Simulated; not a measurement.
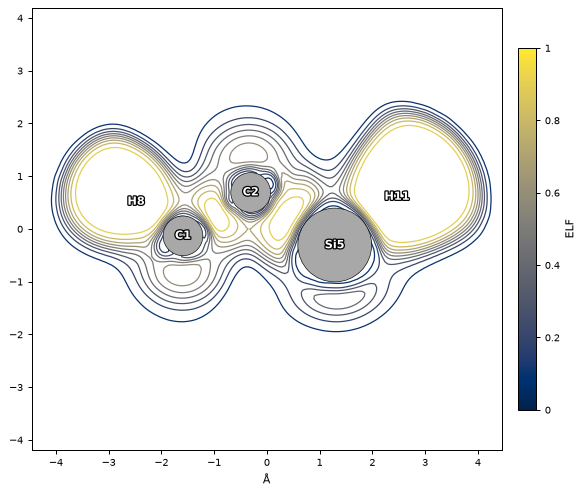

The picture shows: C3H9ISi. Electron localisation function on the plane of atoms C1, C2 and Si5. Grey discs cover the atomic cores.

Geometry: PBE0-D3(BJ)/def2-SVP; core potentials replace the inner electrons of I.

Theory: isolated molecule in a Gaussian basis; Kohn-Sham density functional theory, functional PBE0.

The calculation's input:

```
crystal:
  periodic: [false, false, false]
  atoms:
    - {symbol: C, position_ang: [0.991275, 0.098588, 0.903678]}
    - {symbol: C, position_ang: [1.149812, 0.272921, -0.602681]}
    - {symbol: C, position_ang: [-1.836593, -0.372833, -1.258714]}
    - {symbol: I, position_ang: [0.376363, -3.129634, -1.252854]}
    - {symbol: Si, position_ang: [-0.042639, -0.725319, -1.658129]}
    - {symbol: H, position_ang: [-0.011528, 0.398524, 1.246485]}
    - {symbol: H, position_ang: [1.140001, -0.951101, 1.201455]}
    - {symbol: H, position_ang: [1.721904, 0.707241, 1.458328]}
    - {symbol: H, position_ang: [2.172839, 0.012803, -0.923224]}
    - {symbol: H, position_ang: [1.001893, 1.329659, -0.894222]}
    - {symbol: H, position_ang: [0.235610, -0.498407, -3.107238]}
    - {symbol: H, position_ang: [-2.056910, 0.693260, -1.432888]}
    - {symbol: H, position_ang: [-2.505085, -0.973955, -1.892248]}
    - {symbol: H, position_ang: [-2.056627, -0.607750, -0.206580]}
basis:
  gaussian:
    orbitals: def2-SVPD
hamiltonian:
  xc: pbe0
output: {forces: true, orbitals: {seedname: orbitals}}
```

Launched as:

```sh
dft run input.yaml --threads 2 --pin off --max-ram 4350MiB --events-out events.jsonl --progress --plain --runs-dir runs
```

Q: What does the map show?

A:
- The plane passes through C, Si and H nuclei.
- C–C (1.52 Å): the ELF peaks at about 0.95 between the atoms, as expected for a shared electron pair.
- C–Si (1.88 Å): the ELF peaks at about 0.95 between the atoms (a covalent bond).
- C–H (1.10 Å): the ELF climbs to about 1 towards the hydrogen, as it does in any bond to H; an ordinary covalent bond to hydrogen.
- Si–H (1.49 Å): the ELF climbs to about 1 towards the hydrogen.

The run behind this (14 atoms in its input) needed 23 s on 2 threads of Intel Xeon at 2.5 GHz (Skylake/Cascade Lake). The host was shared, so the time is rough. The program was a development build.
